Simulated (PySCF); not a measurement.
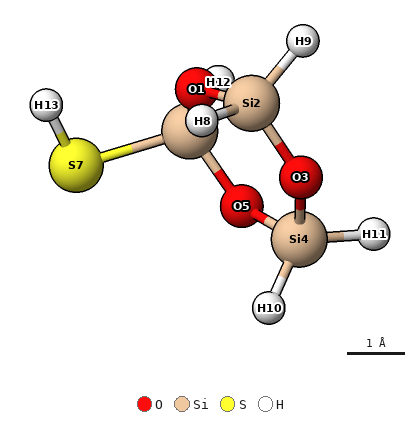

*The starting structure (ball-and-stick view, seen at a tilt; atoms are numbered from 1 in the order of the input).*

Bond lengths as drawn: H–S 1.36 Å, H–Si 1.42 to 1.47 Å, O–Si 1.60 to 1.65 Å and S–Si 2.13 Å.

Geometry relaxation, with input and output: Si₃H₆SO₃

Si₃H₆SO₃, computed with PBE0-D3(BJ)/def2-SVP geometry optimisation, gas phase (PySCF 2.14.0).

### Input file
```
{"job": {"xc": "PBE0", "basis": "def2-SVP", "d3": "d3bj", "grid": 2, "kind": "geom", "shake": 0.01}, "charge": 0, "multiplicity": 1}
O     -0.929503     0.903016    -0.108697
Si    -0.547783     0.504930    -1.637148
O      0.459877    -0.752610    -1.579439
Si     1.191860    -1.537837    -0.326045
O      0.536397    -0.946285     1.050351
Si    -0.559118     0.228517     1.288849
S      0.326439     1.696904     2.546470
H      0.198610     1.650336    -2.181492
H     -1.760611     0.041672    -2.250808
H      2.571758    -1.222569    -0.305845
H      0.695273    -2.919501    -0.389262
H     -1.749658    -0.387083     1.832507
H     -0.423331     2.723137     2.067964
```

The first line tells a small driver script what to run in PySCF; the rest is the geometry in Å.

Launched with:
```bash
OMP_NUM_THREADS=1 python <driver script> task.json out
```

### Log
```
step   0  E = -1494.92042708  max force = 0.036554
step   1  E = -1494.93638983  max force = 0.010386
step   2  E = -1494.93672535  max force = 0.001844
step   3  E = -1494.93686641  max force = 0.002274
step   4  E = -1494.93705965  max force = 0.005264
step   5  E = -1494.93734928  max force = 0.007538
step   6  E = -1494.93757241  max force = 0.005228
step   7  E = -1494.93780304  max force = 0.001485
step   8  E = -1494.93781763  max force = 0.000832
step   9  E = -1494.93783627  max force = 0.000861
step  10  E = -1494.93784755  max force = 0.001414
step  11  E = -1494.93786804  max force = 0.001600
step  12  E = -1494.93788173  max force = 0.000913
step  13  E = -1494.93788815  max force = 0.000335
optimisation converged
```

### Trajectory as extended XYZ (Å, eV, eV/Å), 14 frames, from step=0 to step=13
```
13
Properties=species:S:1:pos:R:3:forces:R:3 step=0 energy=-40678.85681
O    -0.9295    0.9030   -0.1087   -0.8621   1.2460  -0.4759
Si   -0.5478    0.5049   -1.6372    0.1774   0.8720  -0.6595
O     0.4599   -0.7526   -1.5794    1.0171  -1.0150  -0.3466
Si    1.1919   -1.5378   -0.3261   -1.3131  -0.5688  -0.2662
O     0.5364   -0.9463    1.0503    0.3815  -0.1785   0.7791
Si   -0.5591    0.2285    1.2889    0.1010   0.1181   1.8797
S     0.3264    1.6969    2.5465    0.0827   0.2481   0.1545
H     0.1986    1.6503   -2.1815   -0.1629   0.2624  -0.4555
H    -1.7606    0.0417   -2.2508   -0.8299   0.0070  -0.7950
H     2.5718   -1.2226   -0.3059    1.5251  -0.0488  -0.1243
H     0.6953   -2.9195   -0.3893    0.4618  -0.4951  -0.1378
H    -1.7497   -0.3871    1.8325   -0.6164  -0.2235   0.4223
H    -0.4233    2.7231    2.0680    0.0378  -0.2238   0.0252
13
Properties=species:S:1:pos:R:3:forces:R:3 step=1 energy=-40679.29118
O    -0.9576    0.9355   -0.1059   -0.1380   0.0832  -0.1657
Si   -0.5642    0.5327   -1.6784    0.2072  -0.0344   0.3093
O     0.4711   -0.7647   -1.5820    0.0567  -0.0314  -0.0258
Si    1.1907   -1.5737   -0.3143   -0.5341   0.1465   0.0800
O     0.5302   -0.9466    1.0868    0.0326  -0.0921  -0.0540
Si   -0.5837    0.2519    1.3543    0.2720  -0.0301  -0.0244
S     0.3368    1.7075    2.6172    0.0470  -0.0551  -0.0345
H     0.1167    1.6880   -2.3177   -0.0160  -0.0168  -0.0153
H    -1.7884    0.1367   -2.4051   -0.1033  -0.0243  -0.0859
H     2.6402   -1.3345   -0.3272    0.2916   0.0290  -0.0018
H     0.8532   -3.0179   -0.4048    0.0425   0.0140  -0.0077
H    -1.7993   -0.3358    1.9499   -0.0938  -0.0154   0.0335
H    -0.4352    2.7033    2.1345   -0.0642   0.0270  -0.0078
13
Properties=species:S:1:pos:R:3:forces:R:3 step=2 energy=-40679.30031
O    -0.9648    0.9372   -0.1063   -0.0933   0.0163  -0.0921
Si   -0.5619    0.5305   -1.6728    0.0421  -0.0037   0.0892
O     0.4737   -0.7650   -1.5817    0.0276  -0.0138  -0.0135
Si    1.1830   -1.5733   -0.3118   -0.0855   0.0669   0.0217
O     0.5274   -0.9508    1.0889   -0.0137  -0.0496  -0.0141
Si   -0.5788    0.2537    1.3527    0.0948  -0.0125   0.0551
S     0.3502    1.7137    2.6004    0.0259   0.0015  -0.0430
H     0.1168    1.6850   -2.3140    0.0000  -0.0034  -0.0103
H    -1.7864    0.1327   -2.4120   -0.0058   0.0040  -0.0084
H     2.6473   -1.3365   -0.3204    0.0252  -0.0057   0.0007
H     0.8525   -3.0173   -0.4090    0.0159  -0.0045   0.0031
H    -1.7990   -0.3263    1.9590   -0.0102   0.0170  -0.0079
H    -0.4493    2.6990    2.1345   -0.0229  -0.0124   0.0195
13
Properties=species:S:1:pos:R:3:forces:R:3 step=3 energy=-40679.30415
O    -0.9766    0.9347   -0.1091   -0.0499  -0.0455  -0.0189
Si   -0.5612    0.5271   -1.6704   -0.0245   0.0282  -0.0397
O     0.4779   -0.7651   -1.5815    0.0080   0.0008   0.0021
Si    1.1781   -1.5737   -0.3090    0.1169  -0.0080  -0.0181
O     0.5223   -0.9547    1.0899   -0.0481  -0.0114   0.0181
Si   -0.5750    0.2573    1.3511    0.0098   0.0177   0.0531
S     0.3715    1.7240    2.5744    0.0269   0.0101  -0.0340
H     0.1150    1.6829   -2.3119    0.0086  -0.0016  -0.0011
H    -1.7811    0.1261   -2.4196    0.0191   0.0090   0.0181
H     2.6478   -1.3404   -0.3105   -0.0600  -0.0093  -0.0023
H     0.8534   -3.0186   -0.4104   -0.0046  -0.0055   0.0073
H    -1.7954   -0.3108    1.9707    0.0099   0.0248  -0.0113
H    -0.4663    2.6937    2.1435   -0.0121  -0.0092   0.0266
13
Properties=species:S:1:pos:R:3:forces:R:3 step=4 energy=-40679.30941
O    -1.0023    0.9226   -0.1176    0.0031  -0.1250   0.0757
Si   -0.5626    0.5182   -1.6714   -0.0685   0.0554  -0.1585
O     0.4872   -0.7653   -1.5810   -0.0132   0.0191   0.0231
Si    1.1734   -1.5751   -0.3038    0.2707  -0.0810  -0.0549
O     0.5103   -0.9598    1.0908   -0.0740   0.0256   0.0468
Si   -0.5714    0.2660    1.3475   -0.0714   0.0605   0.0077
S     0.4159    1.7449    2.5188    0.0183   0.0153  -0.0181
H     0.1099    1.6786   -2.3092    0.0143  -0.0007   0.0093
H    -1.7712    0.1091   -2.4370    0.0331   0.0104   0.0381
H     2.6471   -1.3462   -0.2914   -0.1168  -0.0047  -0.0067
H     0.8551   -3.0210   -0.4095   -0.0249  -0.0026   0.0107
H    -1.7889   -0.2760    1.9967    0.0247   0.0314  -0.0050
H    -0.4920    2.6864    2.1744    0.0046  -0.0037   0.0318
13
Properties=species:S:1:pos:R:3:forces:R:3 step=5 energy=-40679.31729
O    -1.0657    0.8812   -0.1421    0.0768  -0.2140   0.2103
Si   -0.5711    0.4939   -1.6815   -0.0889   0.0673  -0.2860
O     0.5089   -0.7650   -1.5783   -0.0395   0.0462   0.0462
Si    1.1687   -1.5758   -0.2901    0.3876  -0.1519  -0.0846
O     0.4798   -0.9655    1.0926   -0.0810   0.0464   0.0580
Si   -0.5714    0.2872    1.3351   -0.1724   0.1196  -0.0825
S     0.5058    1.7905    2.3843   -0.0145   0.0180   0.0346
H     0.0910    1.6688   -2.3043    0.0173   0.0001   0.0211
H    -1.7498    0.0610   -2.4815    0.0396   0.0105   0.0543
H     2.6445   -1.3491   -0.2470   -0.1553   0.0060  -0.0157
H     0.8613   -3.0239   -0.4008   -0.0459   0.0028   0.0101
H    -1.7756   -0.1903    2.0551    0.0428   0.0377   0.0139
H    -0.5160    2.6694    2.2659    0.0335   0.0113   0.0204
13
Properties=species:S:1:pos:R:3:forces:R:3 step=6 energy=-40679.32336
O    -1.0989    0.8485   -0.1555    0.0790  -0.1802   0.1955
Si   -0.5778    0.4798   -1.6915   -0.0522   0.0415  -0.2250
O     0.5211   -0.7628   -1.5771   -0.0354   0.0472   0.0373
Si    1.1714   -1.5748   -0.2843    0.2688  -0.1163  -0.0567
O     0.4640   -0.9667    1.0923   -0.0504   0.0313   0.0349
Si   -0.5764    0.2966    1.3279   -0.1532   0.1070  -0.1099
S     0.5388    1.8099    2.3224   -0.0101   0.0127   0.0487
H     0.0766    1.6665   -2.3002    0.0115  -0.0004   0.0188
H    -1.7390    0.0322   -2.5064    0.0228   0.0083   0.0394
H     2.6431   -1.3436   -0.2274   -0.1050   0.0092  -0.0138
H     0.8654   -3.0233   -0.3966   -0.0362   0.0044   0.0069
H    -1.7692   -0.1459    2.0859    0.0323   0.0245   0.0210
H    -0.5085    2.6660    2.3180    0.0281   0.0107   0.0029
13
Properties=species:S:1:pos:R:3:forces:R:3 step=7 energy=-40679.32964
O    -1.1279    0.8030   -0.1661    0.0084  -0.0443   0.0528
Si   -0.5866    0.4662   -1.7056    0.0294  -0.0106   0.0011
O     0.5332   -0.7570   -1.5772   -0.0052   0.0225  -0.0026
Si    1.1793   -1.5734   -0.2826   -0.0537   0.0043   0.0173
O     0.4507   -0.9678    1.0900    0.0224  -0.0073  -0.0067
Si   -0.5851    0.3017    1.3225   -0.0241   0.0345  -0.0764
S     0.5597    1.8213    2.2804    0.0162  -0.0099   0.0164
H     0.0576    1.6702   -2.2902   -0.0013  -0.0012   0.0016
H    -1.7313    0.0048   -2.5301   -0.0122   0.0022  -0.0027
H     2.6414   -1.3320   -0.2169    0.0267   0.0073  -0.0021
H     0.8671   -3.0206   -0.3962    0.0001   0.0031   0.0004
H    -1.7608   -0.1075    2.1212   -0.0023  -0.0046   0.0129
H    -0.4868    2.6735    2.3579   -0.0044   0.0040  -0.0120
13
Properties=species:S:1:pos:R:3:forces:R:3 step=8 energy=-40679.33003
O    -1.1298    0.7980   -0.1639   -0.0124  -0.0208   0.0228
Si   -0.5880    0.4667   -1.7046    0.0233  -0.0064   0.0120
O     0.5332   -0.7546   -1.5772   -0.0010   0.0118  -0.0066
Si    1.1795   -1.5725   -0.2833   -0.0428   0.0118   0.0178
O     0.4519   -0.9686    1.0903    0.0209  -0.0142  -0.0070
Si   -0.5857    0.2994    1.3234   -0.0032   0.0205  -0.0345
S     0.5608    1.8186    2.2809    0.0066  -0.0067   0.0073
H     0.0547    1.6735   -2.2849   -0.0015  -0.0010  -0.0011
H    -1.7330    0.0066   -2.5297   -0.0076   0.0016  -0.0031
H     2.6420   -1.3298   -0.2189    0.0179   0.0017  -0.0019
H     0.8667   -3.0194   -0.3980    0.0021   0.0009  -0.0016
H    -1.7589   -0.1108    2.1258   -0.0009  -0.0035   0.0047
H    -0.4827    2.6753    2.3476   -0.0013   0.0043  -0.0087
13
Properties=species:S:1:pos:R:3:forces:R:3 step=9 energy=-40679.33054
O    -1.1401    0.7831   -0.1572   -0.0414   0.0180  -0.0322
Si   -0.5931    0.4678   -1.6996    0.0030   0.0030   0.0107
O     0.5339   -0.7472   -1.5765    0.0060  -0.0058  -0.0046
Si    1.1797   -1.5701   -0.2850    0.0029   0.0109   0.0021
O     0.4551   -0.9721    1.0918    0.0058  -0.0127  -0.0011
Si   -0.5860    0.2932    1.3263    0.0258  -0.0073   0.0443
S     0.5664    1.8155    2.2730   -0.0083   0.0020  -0.0043
H     0.0440    1.6827   -2.2689   -0.0006  -0.0002  -0.0022
H    -1.7359    0.0095   -2.5294    0.0019   0.0010  -0.0002
H     2.6435   -1.3268   -0.2229   -0.0063  -0.0064  -0.0008
H     0.8663   -3.0163   -0.4054    0.0021  -0.0019  -0.0022
H    -1.7519   -0.1177    2.1396    0.0037  -0.0023  -0.0050
H    -0.4715    2.6808    2.3216    0.0055   0.0017  -0.0045
13
Properties=species:S:1:pos:R:3:forces:R:3 step=10 energy=-40679.33085
O    -1.1521    0.7693   -0.1500   -0.0484   0.0315  -0.0532
Si   -0.5987    0.4693   -1.6935   -0.0093   0.0086   0.0050
O     0.5345   -0.7398   -1.5754    0.0091  -0.0133   0.0014
Si    1.1802   -1.5683   -0.2870    0.0288   0.0043  -0.0127
O     0.4586   -0.9761    1.0932   -0.0095  -0.0023   0.0049
Si   -0.5852    0.2872    1.3300    0.0379  -0.0231   0.0727
S     0.5722    1.8156    2.2612   -0.0108   0.0054  -0.0077
H     0.0328    1.6918   -2.2524    0.0006   0.0002  -0.0013
H    -1.7378    0.0117   -2.5291    0.0058   0.0001   0.0021
H     2.6448   -1.3265   -0.2266   -0.0165  -0.0079  -0.0002
H     0.8660   -3.0138   -0.4138    0.0004  -0.0023  -0.0010
H    -1.7434   -0.1246    2.1540    0.0055  -0.0018  -0.0074
H    -0.4615    2.6866    2.2967    0.0063   0.0007  -0.0026
13
Properties=species:S:1:pos:R:3:forces:R:3 step=11 energy=-40679.33140
O    -1.1821    0.7373   -0.1333   -0.0440   0.0393  -0.0631
Si   -0.6130    0.4725   -1.6780   -0.0224   0.0130  -0.0049
O     0.5357   -0.7225   -1.5718    0.0116  -0.0201   0.0127
Si    1.1820   -1.5650   -0.2923    0.0541  -0.0069  -0.0348
O     0.4665   -0.9854    1.0958   -0.0329   0.0179   0.0144
Si   -0.5819    0.2738    1.3393    0.0464  -0.0427   0.0823
S     0.5868    1.8195    2.2276   -0.0089   0.0093  -0.0085
H     0.0056    1.7126   -2.2123    0.0022   0.0002   0.0011
H    -1.7415    0.0158   -2.5284    0.0084  -0.0019   0.0048
H     2.6478   -1.3280   -0.2346   -0.0230  -0.0059   0.0006
H     0.8648   -3.0085   -0.4334   -0.0026  -0.0014   0.0021
H    -1.7205   -0.1391    2.1894    0.0063  -0.0003  -0.0065
H    -0.4399    2.6994    2.2393    0.0049  -0.0007   0.0000
13
Properties=species:S:1:pos:R:3:forces:R:3 step=12 energy=-40679.33178
O    -1.2046    0.7148   -0.1217   -0.0238   0.0270  -0.0377
Si   -0.6240    0.4742   -1.6664   -0.0176   0.0089  -0.0078
O     0.5362   -0.7109   -1.5684    0.0075  -0.0154   0.0142
Si    1.1839   -1.5632   -0.2962    0.0420  -0.0086  -0.0333
O     0.4718   -0.9915    1.0973   -0.0333   0.0220   0.0142
Si   -0.5785    0.2653    1.3460    0.0329  -0.0382   0.0470
S     0.5981    1.8256    2.1979   -0.0032   0.0086  -0.0045
H    -0.0140    1.7259   -2.1834    0.0018  -0.0003   0.0019
H    -1.7437    0.0170   -2.5277    0.0054  -0.0029   0.0042
H     2.6499   -1.3304   -0.2398   -0.0149  -0.0016   0.0004
H     0.8637   -3.0054   -0.4460   -0.0029  -0.0002   0.0034
H    -1.7019   -0.1466    2.2158    0.0041   0.0010  -0.0021
H    -0.4265    2.7079    2.2000    0.0019  -0.0005   0.0001
13
Properties=species:S:1:pos:R:3:forces:R:3 step=13 energy=-40679.33195
O    -1.2168    0.7044   -0.1162   -0.0002   0.0060  -0.0030
Si   -0.6307    0.4738   -1.6604   -0.0049   0.0022  -0.0041
O     0.5355   -0.7066   -1.5660    0.0000  -0.0053   0.0079
Si    1.1854   -1.5630   -0.2981    0.0127  -0.0038  -0.0146
O     0.4742   -0.9938    1.0978   -0.0172   0.0121   0.0064
Si   -0.5756    0.2620    1.3494    0.0095  -0.0164   0.0017
S     0.6047    1.8318    2.1785    0.0019   0.0046   0.0004
H    -0.0243    1.7305   -2.1697    0.0000  -0.0008   0.0008
H    -1.7452    0.0147   -2.5267    0.0004  -0.0024   0.0016
H     2.6509   -1.3318   -0.2424   -0.0021   0.0018  -0.0001
H     0.8634   -3.0046   -0.4501   -0.0009   0.0005   0.0025
H    -1.6904   -0.1479    2.2306    0.0013   0.0013   0.0015
H    -0.4208    2.7129    2.1805   -0.0005   0.0003  -0.0010
```

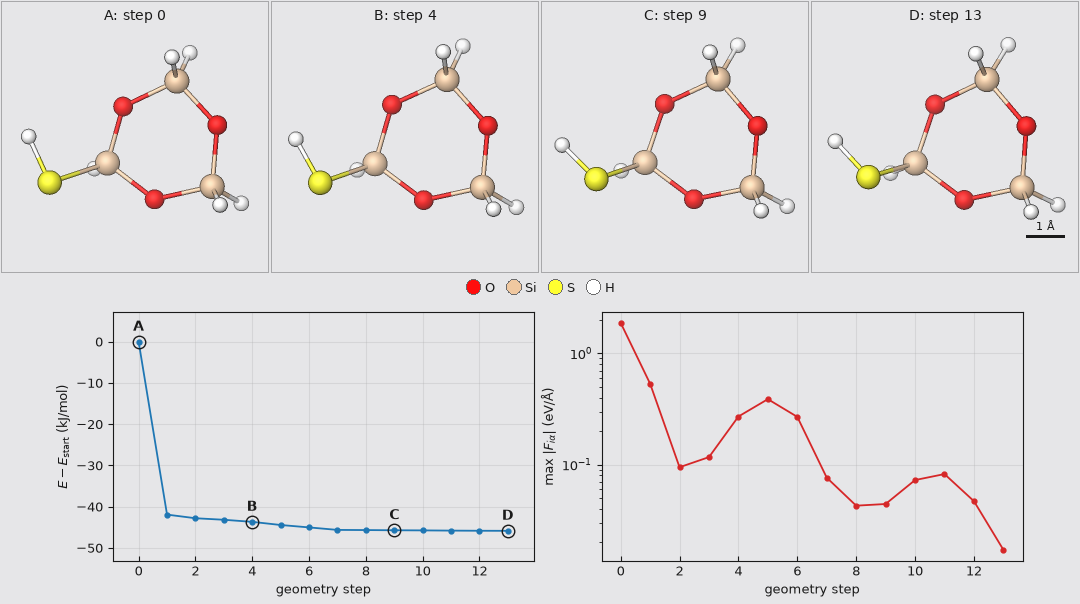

*Frames of the relaxation (ball-and-stick view, seen on its broad side) above the curves, on which the letters mark them (steps are counted from 0).*

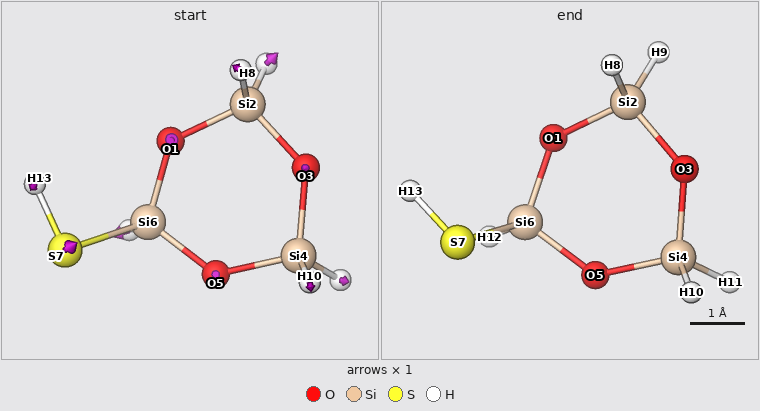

*Before (left) and after (right) the relaxation, at one scale (ball-and-stick view, seen on its broad side). The pink arrows give the displacements, at true length.*

After 13 geometry steps the energy has fallen by 45.8 kJ/mol. Largest force component: 1.9 eV/Å at the start, 0.017 eV/Å at the end. H12 moves most after the best rigid fit: 0.40 Å. By element the largest moves are H 0.40 Å, S 0.39 Å, O 0.33 Å, Si 0.07 Å. Among the contacts that change: Si4–H10 1.416 → 1.485 Å, O1–Si6 1.595 → 1.660 Å, Si2–O3 1.612 → 1.662 Å, Si2–H9 1.436 → 1.484 Å. Among the angles that change: H10–Si4–H11 122.6° → 111.7°, H8–Si2–H9 121.4° → 111.6°, O5–Si4–H11 103.9° → 108.9°. (Atoms are counted from 1 in the order of the input.)

### Results in brief

| quantity | value |
| --- | --- |
| outcome | converged |
| total energy | −1494.937888 hartree |
| dipole moment | 1.00 D |
| point group | C1 |
| hardware | 1 CPU thread, shared host |
| wall time | 3 min |
| peak memory | 0.76 GiB |

Hardware: one thread of Arm Neoverse V1. The machine was shared with other jobs.
